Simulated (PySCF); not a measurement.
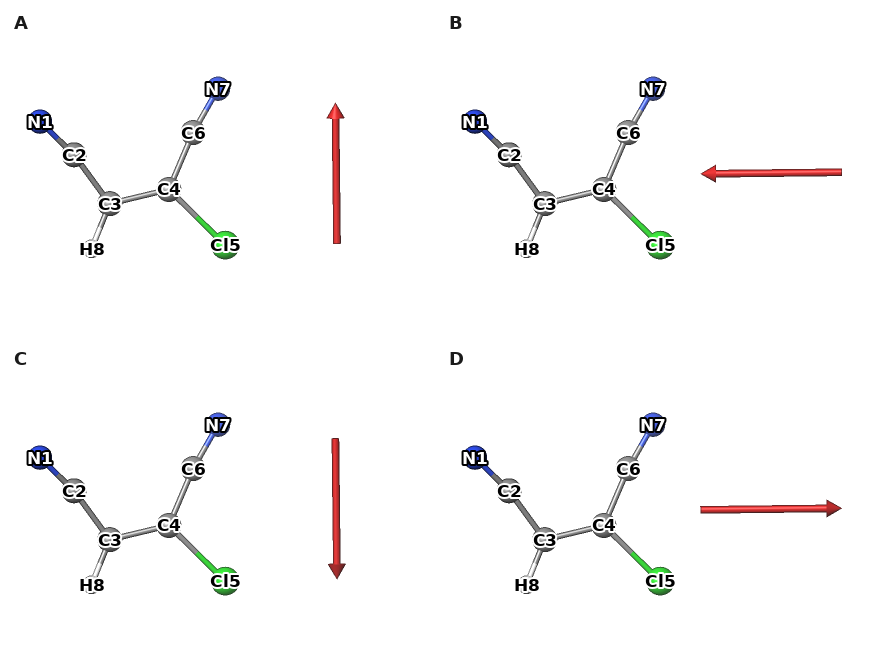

The same molecule four times, each with an arrow. Geometry: a distorted geometry made from a computed GFN2-xTB structure, not a minimum. Level of theory: CAM-B3LYP/def2-SVPD, gas phase (PySCF 2.14.0).

### Which arrow points along the dipole moment, from the negative to the positive end?

C. The dipole moment is 4.34 D; it points from the side of N7 to the side of Cl5, H8 (the outermost atoms at the two ends).

Run time: the TDDFT CAM-B3LYP/def2-SVPD run behind this (8 atoms in its input) took 18 s on one thread (processor not recorded).
